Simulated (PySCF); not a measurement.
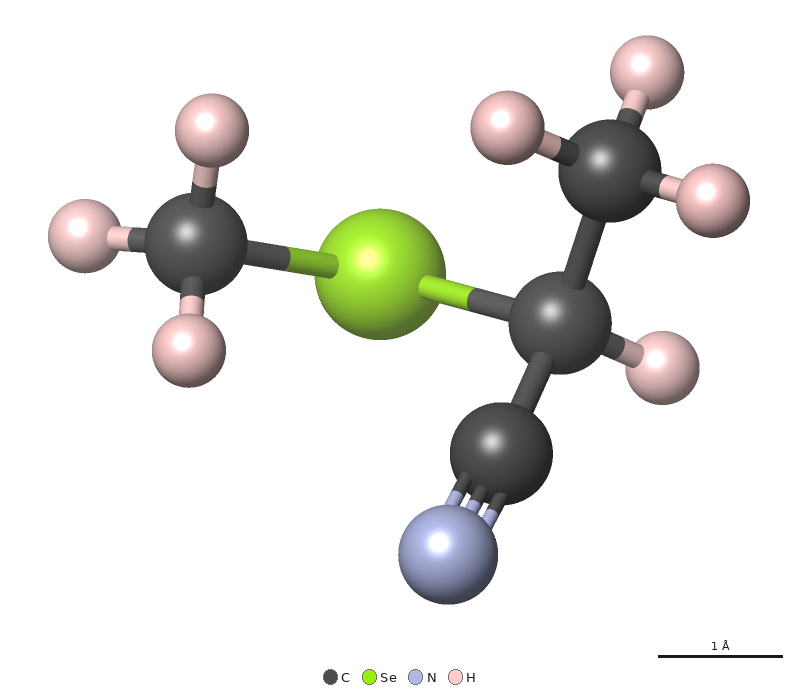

A ball-and-stick model of a molecule. Multiple sticks mark multiple bonds (one Kekulé form).

The geometry was computed by an optimisation with GFN2-xTB. No frequency run is at hand to confirm it as a minimum.

Description:

Formula C₄H₇NSe. SMILES: `C[Se][C@@H](C)C#N`. It has no ring. Among its groups: nitrile. The point group is C1. Coordination: 3 C tetrahedral; 1 Se bent; 1 C linear.

The parts below concern this one geometry. Atoms keep their numbers from picture to picture.

## Quadrupole coupling

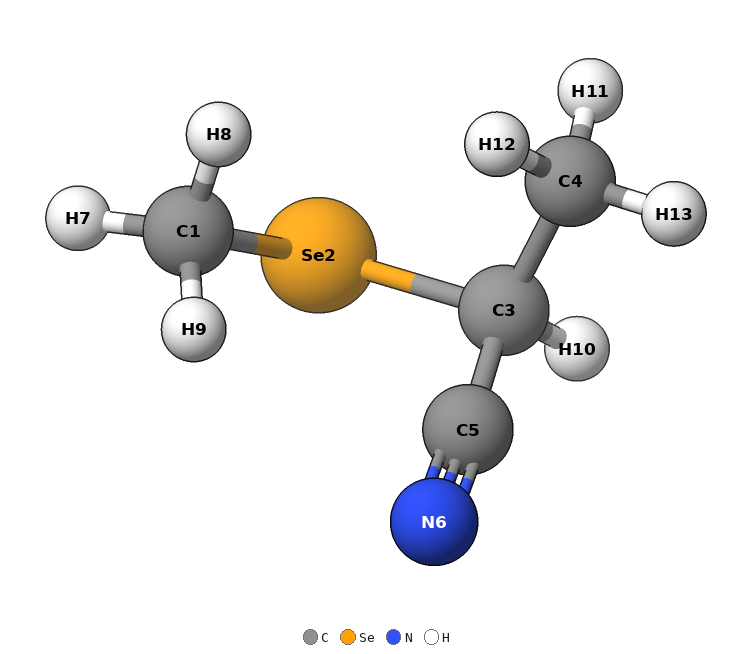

No frequency run is at hand to confirm it as a minimum. Electric field gradients from the ground-state density, B3LYP/pcJ-1 (pcSseg-1 on Se) (PySCF 2.14.0), non-relativistic apart from any core potentials.

Give the largest field-gradient component, the quadrupole coupling constant and the asymmetry for 14N at N6 (Q = 20.44 mb).

```json
{"atom": "N6", "V_zz (a.u.)": "−0.956", "e²qQ/h (MHz)": "−4.59", "η": "0.06"}
```

## Electronic properties

No frequency run is at hand to confirm it as a minimum. Properties computed with B3LYP/pcJ-1 (pcSseg-1 on Se), gas phase (PySCF 2.14.0).

What does the calculation give?

- dipole moment: 3.20 D
- HOMO energy (Kohn–Sham orbital): −6.38 eV
- LUMO energy (Kohn–Sham orbital): −0.80 eV
- HOMO–LUMO gap: 5.58 eV

## Spin–spin coupling

No frequency run is at hand to confirm it as a minimum. Level of theory: B3LYP/pcJ-1 (pcSseg-1 on Se) indirect spin-spin coupling, non-relativistic, gas phase (PySCF 2.14.0). Isotopes: 13C, 1H, 15N.

Give the spin–spin coupling constants of these pairs, with the number of bonds between them: C5/N6, C3/N6, C4/N6, N6/H10.

| pair | bonds apart | J (Hz) |
| --- | --- | --- |
| C5, N6 | 1 | −21.3 |
| C3, N6 | 2 | 3.6 |
| C4, N6 | 3 | −0.5 |
| N6, H10 | 3 | −1.6 |

The geometry is semi-empirical. Around Se such bond lengths and angles can be off by a tenth of an ångström or more and by several degrees, and values that hang on the shape move with them.

Cost: the PySCF run behind this (13 atoms in its input) took 4 min (wall time) on one thread of Intel Xeon at 2.5 GHz, with a peak memory of 0.99 GiB. The host was shared with other jobs.
